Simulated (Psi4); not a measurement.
Single-point calculation of SiH₄S

- system: SiH₄S (Si(SH)H3), SMILES [H][Si]([H])([H])S
- method: PBE/def2-TZVP, RKS (Psi4 1.11)

The geometry comes from this level: GFN2-xTB.

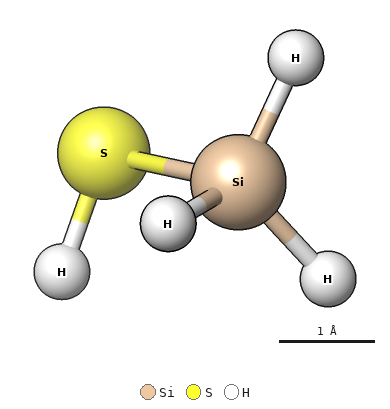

**Figure 1.** The structure (ball-and-stick view, seen at a tilt).

## Input file (h4ssi.in)
```
memory 1.6 GB

molecule {
  0 1
  Si     0.38023179    -0.02747662    -1.02910705
  S      0.47946131     0.03745437     3.02633970
  H     -1.99708147     0.11321349     3.39251193
  H      3.03491905    -0.03909843    -1.71955629
  H     -0.95096688     2.23101066    -1.87113122
  H     -0.94656382    -2.31510348    -1.79905707
  units bohr
  symmetry c1
}

set {
  puream true
  e_convergence 1e-09
  d_convergence 1e-08
  scf_type pk
  dft_radial_points 99
  dft_spherical_points 590
}

energy("pbe/def2-TZVP")
print_variables()
```

Run on 1 thread of Intel Xeon @ 3.00GHz (Skylake/Cascade Lake), 64 GiB of memory available, shared host.

Command:
```bash
psi4 h4ssi.in h4ssi.out -n 1
```

## Output
```
Psi4 1.11 release

   => Loading Basis Set <=

    Name: DEF2-TZVP
    Role: ORBITAL
    Keyword: BASIS

         ---------------------------------------------------------
                                   SCF
                              RKS Reference
                        1 Threads,   1525 MiB Core
         ---------------------------------------------------------

  ==> Geometry <==

    Molecular point group: c1
    Full point group: C1

    Geometry (in Bohr), charge = 0, multiplicity = 1:

       Center              X                  Y                   Z               Mass
    ------------   -----------------  -----------------  -----------------  -----------------
         SI          -0.012086917250    -0.034021237361    -2.059959314229    27.976926534650
         S            0.087142602750     0.030909752639     1.995487435771    31.972071174400
         H           -2.389400177250     0.106668872639     2.361659665771     1.007825032230
         H            2.642600342750    -0.045643047361    -2.750408554229     1.007825032230
         H           -1.343285587250     2.224466042639    -2.901983484229     1.007825032230
         H           -1.338882527250    -2.321648097361    -2.829909334229     1.007825032230

  Running in c1 symmetry.

  Rotational constants: A =      2.22287  B =      0.21025  C =      0.20576 [cm^-1]
  Rotational constants: A =  66639.97604  B =   6303.05515  C =   6168.44614 [MHz]
  Nuclear repulsion =   89.527504113511768

  Charge       = 0
  Multiplicity = 1
  Electrons    = 34
  Nalpha       = 17
  Nbeta        = 17

  ==> Algorithm <==

  SCF Algorithm Type is PK.
  DIIS enabled.
  MOM disabled.
  Fractional occupation disabled.
  Guess Type is SAD.
  Energy threshold   = 1.00e-09
  Density threshold  = 1.00e-08
  Integral threshold = 1.00e-12

  ==> Primary Basis <==

  Basis Set: DEF2-TZVP
    Blend: DEF2-TZVP
    Number of shells: 42
    Number of basis functions: 98
    Number of Cartesian functions: 108
    Spherical Harmonics?: true
    Max angular momentum: 3

  ==> DFT Potential <==

   => LibXC <=

    Version 7.1.2

   => Composite Functional: PBE <=

    PBE GGA Exchange-Correlation Functional

    Deriv               =              1
    GGA                 =           TRUE
    Meta                =          FALSE

    Exchange Hybrid     =          FALSE
    MP2 Hybrid          =          FALSE

   => Exchange Functionals <=

    1.0000     XC_GGA_X_PBE

   => Correlation Functionals <=

    1.0000     XC_GGA_C_PBE

   => LibXC Density Thresholds  <==

    XC_GGA_C_PBE:  1.00E-12
    XC_GGA_X_PBE:  1.00E-15

   => Molecular Quadrature <=

    Radial Scheme          =       TREUTLER
    Pruning Scheme         =           NONE
    Nuclear Scheme         =       TREUTLER

    Blocking Scheme        =         OCTREE
    BS radius alpha        =              1
    Pruning alpha          =              1
    Radial Points          =             99
    Spherical Points       =            590
    Total Points           =         334355
    Total Blocks           =           2446
    Max Points             =            256
    Max Functions          =             97
    Weights Tolerance      =       1.00E-15

  ==> Integral Setup <==

  Using in-core PK algorithm.
   Calculation information:
      Number of atoms:                   6
      Number of AO shells:              42
      Number of primitives:             78
      Number of atomic orbitals:       108
      Number of basis functions:        98

      Integral cutoff                 1.00e-12
      Number of threads:                 1

  Performing in-core PK
  Using 23537052 doubles for integral storage.
  We computed 382177 shell quartets total.
  Whereas there are 408156 unique shell quartets.

  ==> DiskJK: Disk-Based J/K Matrices <==

    J tasked:                  Yes
    K tasked:                   No
    wK tasked:                  No
    Memory [MiB]:              703
    Schwarz Cutoff:          1E-12

  Cached 50.0% of DFT collocation blocks in 0.394 [GiB].

  Minimum eigenvalue in the overlap matrix is 3.4341139591E-03.
  Reciprocal condition number of the overlap matrix is 6.8124879323E-04.
    Using symmetric orthogonalization.

  ==> Pre-Iterations <==

  SCF Guess: Superposition of Atomic Densities via on-the-fly atomic UHF (no occupation information).

   -------------------------
    Irrep   Nso     Nmo
   -------------------------
     A         98      98
   -------------------------
    Total      98      98
   -------------------------

  ==> Iterations <==

                        Total Energy        Delta E     RMS |[F,P]|

   @RKS iter SAD:  -689.52175775031606   -6.89522e+02   0.00000e+00
   @RKS iter   1:  -689.67006666310215   -1.48309e-01   5.87329e-03 DIIS/ADIIS
   @RKS iter   2:  -689.66218121566135    7.88545e-03   5.49421e-03 DIIS/ADIIS
   @RKS iter   3:  -689.78685282703566   -1.24672e-01   8.84791e-04 DIIS/ADIIS
   @RKS iter   4:  -689.79169739636211   -4.84457e-03   1.81799e-04 DIIS/ADIIS
   @RKS iter   5:  -689.79186693681481   -1.69540e-04   6.62659e-05 DIIS
   @RKS iter   6:  -689.79189591669558   -2.89799e-05   1.40121e-05 DIIS
   @RKS iter   7:  -689.79189714772644   -1.23103e-06   2.28667e-06 DIIS
   @RKS iter   8:  -689.79189716296423   -1.52378e-08   1.16766e-06 DIIS
   @RKS iter   9:  -689.79189717088263   -7.91840e-09   2.44602e-07 DIIS
   @RKS iter  10:  -689.79189717136694   -4.84306e-10   2.29309e-08 DIIS
   @RKS iter  11:  -689.79189717137081   -3.86535e-12   2.81332e-09 DIIS
  Energy and wave function converged.

  ==> Post-Iterations <==

   Electrons on quadrature grid:
      Ntotal   =   33.9999996065 ; deviation = -3.935e-07

    Orbital Energies [Eh]
    ---------------------

    Doubly Occupied:

       1A    -88.036465     2A    -65.415143     3A     -7.665252
       4A     -5.686366     5A     -5.682775     6A     -5.677518
       7A     -5.064000     8A     -3.475618     9A     -3.472771
      10A     -3.472575    11A     -0.668495    12A     -0.492901
      13A     -0.378372    14A     -0.330939    15A     -0.324816
      16A     -0.289846    17A     -0.225144

    Virtual:

      18A     -0.029053    19A     -0.010740    20A      0.012109
      21A      0.018278    22A      0.033213    23A      0.118724
      24A      0.122438    25A      0.128047    26A      0.143136
      27A      0.158853    28A      0.186851    29A      0.216162
      30A      0.247912    31A      0.250857    32A      0.286293
      33A      0.292031    34A      0.313824    35A      0.326050
      36A      0.376401    37A      0.442322    38A      0.457697
      39A      0.461235    40A      0.494719    41A      0.551582
      42A      0.555514    43A      0.606060    44A      0.773889
      45A      0.820217    46A      0.878140    47A      0.878954
      48A      0.919361    49A      0.938314    50A      0.957421
      51A      0.981956    52A      0.986599    53A      1.044025
      54A      1.147758    55A      1.158858    56A      1.164742
      57A      1.273089    58A      1.275184    59A      1.320295
      60A      1.352009    61A      1.411365    62A      1.420226
      63A      1.445010    64A      1.470765    65A      1.492154
      66A      1.525040    67A      1.609025    68A      1.678612
      69A      1.742580    70A      1.768422    71A      1.783117
      72A      1.790678    73A      1.813862    74A      1.925999
      75A      1.956535    76A      1.959398    77A      1.995183
      78A      2.020483    79A      2.059379    80A      2.144246
      81A      2.170173    82A      2.208520    83A      2.307414
      84A      2.310573    85A      2.434870    86A      2.529464
      87A      2.583204    88A      2.769761    89A      2.793061
      90A      2.842013    91A      6.027052    92A      6.038922
      93A      6.097884    94A      8.691362    95A      8.762382
      96A      8.916994    97A     10.710596    98A     18.548999

    Final Occupation by Irrep:
              A
    DOCC [    17 ]
    NA   [    17 ]
    NB   [    17 ]

  @RKS Final Energy:  -689.79189717137081

   => Energetics <=

    Nuclear Repulsion Energy =             89.5275041135117675
    One-Electron Energy =               -1132.0886446399708802
    Two-Electron Energy =                 400.5434589615678078
    DFT Exchange-Correlation Energy =     -47.7742156064794372
    Empirical Dispersion Energy =           0.0000000000000000
    VV10 Nonlocal Energy =                  0.0000000000000000
    Total Energy =                       -689.7918971713708061

Computation Completed

Properties will be evaluated at   0.000000,   0.000000,   0.000000 [a0]

Properties computed using the SCF density matrix

 Multipole Moments:

 ------------------------------------------------------------------------------------
     Multipole            Electronic (a.u.)      Nuclear  (a.u.)        Total (a.u.)
 ------------------------------------------------------------------------------------

 L = 1.  Multiply by 2.5417464519 to convert [e a0] to [Debye]
 Dipole X            :          0.9007373           -1.2039031           -0.3031658
 Dipole Y            :          0.0216660           -0.0178975            0.0037685
 Dipole Z            :          2.6618953           -3.0322731           -0.3703778
 Magnitude           :                                                    0.4786475

 ------------------------------------------------------------------------------------

	total time  =         16 seconds =       0.27 minutes

  Variable Map:
  ----------------------------------------------------------------------------
  "CURRENT ENERGY"              =>    -689.791897171371
  "CURRENT REFERENCE ENERGY"    =>    -689.791897171371
  "DD SOLVATION ENERGY"         =>       0.000000000000
  "DFT FUNCTIONAL TOTAL ENERGY" =>    -689.791897171371
  "DFT TOTAL ENERGY"            =>    -689.791897171371
  "DFT VV10 ENERGY"             =>       0.000000000000
  "DFT XC ENERGY"               =>     -47.774215606479
  "GRID ELECTRONS ALPHA"        =>      16.999999803258
  "GRID ELECTRONS BETA"         =>      16.999999803258
  "GRID ELECTRONS TOTAL"        =>      33.999999606515
  "NUCLEAR REPULSION ENERGY"    =>      89.527504113512
  "ONE-ELECTRON ENERGY"         =>   -1132.088644639971
  "PCM POLARIZATION ENERGY"     =>       0.000000000000
  "PE ENERGY"                   =>       0.000000000000
  "SCF ITERATION ENERGY"        =>    -689.791897171371
  "SCF ITERATIONS"              =>      11.000000000000
  "SCF TOTAL ENERGY"            =>    -689.791897171371
  "TWO-ELECTRON ENERGY"         =>     400.543458961568
  "XC GRID RADIAL POINTS"       =>      99.000000000000
  "XC GRID SPHERICAL POINTS"    =>     590.000000000000
  "XC GRID TOTAL POINTS"        =>  334355.000000000000

  Array Variable Map:
  ----------------------------------------------------------------------------
  "CURRENT DIPOLE"              =>      -0.303165845131 ... -0.370377801450 1 by 3
  "SCF DIPOLE"                  =>      -0.303165845131 ... -0.370377801450 1 by 3
  "SCF TOTAL ENERGIES"          =>    -689.521757750316 ... -689.791897171371 1 by 12

    Psi4 run time: 0:00:15.86
```

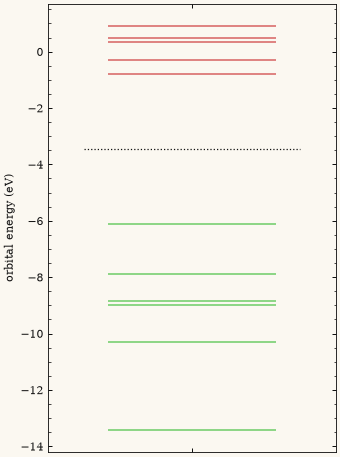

**Figure 2.** Orbital energies near the frontier; the dotted line parts filled from empty levels, and levels within 0.02 eV of each other stand side by side. Highest filled −6.13 eV, lowest empty −0.79 eV, 5.34 eV apart.

## Summary

- outcome: converged
- total energy: −689.791897 hartree
- basis functions: 98
- HOMO: −6.13 eV
- LUMO: −0.79 eV
- dipole moment: 1.22 D
- wall time: 17 s
- peak memory: 0.82 GiB
